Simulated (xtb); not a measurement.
Frequency calculation of C$_{2}$F$_{6}$S (part 1 of 2)

The run: frequency calculation of C$_{2}$F$_{6}$S. Method and program: GFN2-xTB (xtb 6.7.1).

The geometry was optimised with GFN2-xTB.

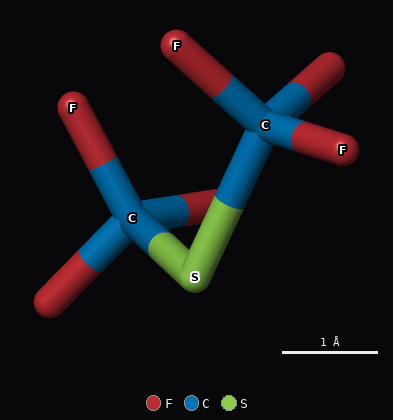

*The structure (stick view, seen at a tilt).*

Bond lengths as drawn: C–F 1.32 Å and C–S 1.85 Å.

Summary

```csv
quantity,value
outcome,converged
electrons treated,56
total energy,−35.903111 hartree
dispersion energy,−0.006407 hartree
basis functions,42
HOMO,−12.77 eV
LUMO,−8.60 eV
zero-point energy,0.027056 hartree
dipole moment,0.84 D
"wavenumbers, lowest and highest",33 and 1139 cm⁻¹
hardware,"1 thread of Intel Xeon @ 2.50GHz (Skylake/Cascade Lake), 64 GiB of memory available, shared host"
wall time,0.67 s
peak memory,0.072 GiB
```

Input (start.xyz)
```
9
C2F6S
F      1.25303400    -0.85183900     0.83619600
C      1.17794200    -0.58527800    -0.45913100
F      0.60128000    -1.61594600    -1.05877400
F      2.40321500    -0.45714000    -0.93660100
S      0.25544900     0.98795900    -0.77685200
C     -1.15331500     0.68059100     0.38418100
F     -1.61628200    -0.55529100     0.27062600
F     -2.12721700     1.52553200     0.09559300
F     -0.79410500     0.87143200     1.64476200
```

File .CHRG
```
0
```

File .UHF
```
0
```

File input.inp
```
$symmetry
   desy=0.3
$end
```

Command:
```bash
xtb start.xyz --hess -I input.inp --gfn 2 > out.txt 2> xtb.err
```

Output
```
* xtb version 6.7.1
   ID    Z sym.   atoms
    1    9 F      1, 3, 4, 7-9
    2    6 C      2, 6
    3   16 S      5

           -------------------------------------------------
          |                Calculation Setup                |
           -------------------------------------------------

          program call               : xtb start.xyz --hess -I input.inp --gfn 2
          coordinate file            : start.xyz
          omp threads                :                     1

           -------------------------------------------------
          |                 G F N 2 - x T B                 |
           -------------------------------------------------

      * Hamiltonian:
        H0-scaling (s, p, d)           1.850000    2.230000    2.230000
        zeta-weighting                 0.500000
      * Dispersion:
        s8                             2.700000
        a1                             0.520000
        a2                             5.000000
        s9                             5.000000
      * Repulsion:
        kExp                           1.500000    1.000000
        rExp                           1.000000
      * Coulomb:
        alpha                          2.000000
        third order                    shell-resolved
        anisotropic                    true
        a3                             3.000000
        a5                             4.000000
        cn-shift                       1.200000
        cn-exp                         4.000000
        max-rad                        5.000000

          ...................................................
          :                      SETUP                      :
          :.................................................:
          :  # basis functions                  42          :
          :  # atomic orbitals                  41          :
          :  # shells                           19          :
          :  # electrons                        56          :
          :  max. iterations                   250          :
          :  Hamiltonian                  GFN2-xTB          :
          :  restarted?                      false          :
          :  GBSA solvation                  false          :
          :  PC potential                    false          :
          :  electronic temp.          300.0000000     K    :
          :  accuracy                    1.0000000          :
          :  -> integral cutoff          0.2500000E+02      :
          :  -> integral neglect         0.1000000E-07      :
          :  -> SCF convergence          0.1000000E-05 Eh   :
          :  -> wf. convergence          0.1000000E-03 e    :
          :  Broyden damping             0.4000000          :
          :  net charge                          0          :
          :  unpaired electrons                  0          :
          ...................................................

 iter      E             dE          RMSdq      gap      omega  full diag
   1    -35.8775064 -0.358775E+02  0.625E+00    5.26       0.0  T
   2    -35.9793253 -0.101819E+00  0.370E+00    4.36       1.0  T
   3    -35.9868403 -0.751505E-02  0.171E+00    4.32       1.0  T
   4    -35.9882857 -0.144541E-02  0.379E-01    4.13       1.0  T
   5    -35.9883122 -0.265066E-04  0.956E-02    4.16       1.0  T
   6    -35.9883139 -0.168580E-05  0.393E-02    4.17       1.0  T
   7    -35.9883142 -0.236584E-06  0.496E-03    4.17       6.7  T
   8    -35.9883142 -0.283628E-07  0.139E-03    4.17      24.0  T
   9    -35.9883142 -0.687418E-08  0.249E-04    4.17     133.9  T
  10    -35.9883142 -0.870131E-10  0.105E-04    4.17     318.8  T

   *** convergence criteria satisfied after 10 iterations ***

         #    Occupation            Energy/Eh            Energy/eV
      -------------------------------------------------------------
         1        2.0000           -0.9354544             -25.4550
       ...           ...                  ...                  ...
        22        2.0000           -0.5849031             -15.9160
        23        2.0000           -0.5847447             -15.9117
        24        2.0000           -0.5834958             -15.8777
        25        2.0000           -0.5832289             -15.8705
        26        2.0000           -0.5428346             -14.7713
        27        2.0000           -0.5353692             -14.5681
        28        2.0000           -0.4691553             -12.7664 (HOMO)
        29                         -0.3158870              -8.5957 (LUMO)
        30                         -0.2501820              -6.8078
        31                         -0.1218623              -3.3160
        32                         -0.1105498              -3.0082
        33                         -0.0912484              -2.4830
       ...                                ...                  ...
        41                          0.2730260               7.4294
      -------------------------------------------------------------
                  HL-Gap            0.1532683 Eh            4.1706 eV
             Fermi-level           -0.3925211 Eh          -10.6810 eV

 SCC (total)                   0 d,  0 h,  0 min,  0.011 sec
 SCC setup                      ...        0 min,  0.000 sec (  0.922%)
 Dispersion                     ...        0 min,  0.000 sec (  0.382%)
 classical contributions        ...        0 min,  0.000 sec (  0.161%)
 integral evaluation            ...        0 min,  0.002 sec ( 15.087%)
 iterations                     ...        0 min,  0.005 sec ( 49.126%)
 molecular gradient             ...        0 min,  0.004 sec ( 32.881%)
 printout                       ...        0 min,  0.000 sec (  1.332%)

         :::::::::::::::::::::::::::::::::::::::::::::::::::::
         ::                     SUMMARY                     ::
         :::::::::::::::::::::::::::::::::::::::::::::::::::::
         :: total energy             -35.903110697245 Eh    ::
         :: gradient norm              0.000179007618 Eh/a0 ::
         :: HOMO-LUMO gap              4.170644024112 eV    ::
         ::.................................................::
         :: SCC energy               -35.988311032125 Eh    ::
         :: -> isotropic ES            0.080411178543 Eh    ::
         :: -> anisotropic ES          0.011214616875 Eh    ::
         :: -> anisotropic XC         -0.035191258110 Eh    ::
         :: -> dispersion             -0.006406947932 Eh    ::
         :: repulsion energy           0.085200334880 Eh    ::
         :: add. restraining           0.000000000000 Eh    ::
         :: total charge               0.000000000000 e     ::
         :::::::::::::::::::::::::::::::::::::::::::::::::::::

           -------------------------------------------------
          |                Numerical Hessian                |
           -------------------------------------------------
step length          :   0.00500
SCC accuracy         :   0.30000
Hessian scale factor :   1.00000
frozen atoms in %    :   0.00000    0
RMS gradient         :   0.00018
estimated CPU  time      0.01 min

writing file <hessian>.

 projected vibrational frequencies (cm⁻¹)
eigval :       -0.00    -0.00    -0.00    -0.00    -0.00     0.00
eigval :       32.51    51.82   103.58   243.01   249.40   273.05
eigval :      313.47   429.08   429.13   476.10   476.27   481.25
eigval :      515.61   672.29   682.91   976.70  1031.65  1085.98
eigval :     1101.54  1111.69  1139.14
           -------------------------------------------------
          |                Property Printout                |
           -------------------------------------------------

    * Orbital Energies and Occupations

         #    Occupation            Energy/Eh            Energy/eV
      -------------------------------------------------------------
         1        2.0000           -0.9354547             -25.4550
       ...           ...                  ...                  ...
        16        2.0000           -0.5997982             -16.3213
        17        2.0000           -0.5983519             -16.2820
        18        2.0000           -0.5979311             -16.2705
        19        2.0000           -0.5968268             -16.2405
        20        2.0000           -0.5860742             -15.9479
        21        2.0000           -0.5854512             -15.9309
        22        2.0000           -0.5849033             -15.9160
        23        2.0000           -0.5847448             -15.9117
        24        2.0000           -0.5834958             -15.8777
        25        2.0000           -0.5832290             -15.8705
        26        2.0000           -0.5428346             -14.7713
        27        2.0000           -0.5353692             -14.5681
        28        2.0000           -0.4691551             -12.7664 (HOMO)
        29                         -0.3158871              -8.5957 (LUMO)
        30                         -0.2501822              -6.8078
        31                         -0.1218623              -3.3160
        32                         -0.1105498              -3.0082
        33                         -0.0912482              -2.4830
        34                          0.0657544               1.7893
        35                          0.0723826               1.9696
        36                          0.0812861               2.2119
        37                          0.0814945               2.2176
        38                          0.0939788               2.5573
        39                          0.1045371               2.8446
       ...                                ...                  ...
        41                          0.2730259               7.4294
      -------------------------------------------------------------
                  HL-Gap            0.1532680 Eh            4.1706 eV
             Fermi-level           -0.3925211 Eh          -10.6810 eV

     #   Z          covCN         q      C6AA      α(0)
     1   9 F        0.806    -0.165    10.878     3.896
     2   6 C        3.318     0.509    17.214     6.608
     3   9 F        0.806    -0.162    10.846     3.891
     4   9 F        0.817    -0.158    10.805     3.883
     5  16 S        2.048    -0.050   143.121    20.135
     6   6 C        3.318     0.509    17.214     6.608
     7   9 F        0.806    -0.165    10.878     3.896
     8   9 F        0.817    -0.158    10.805     3.883
     9   9 F        0.806    -0.162    10.847     3.891
```
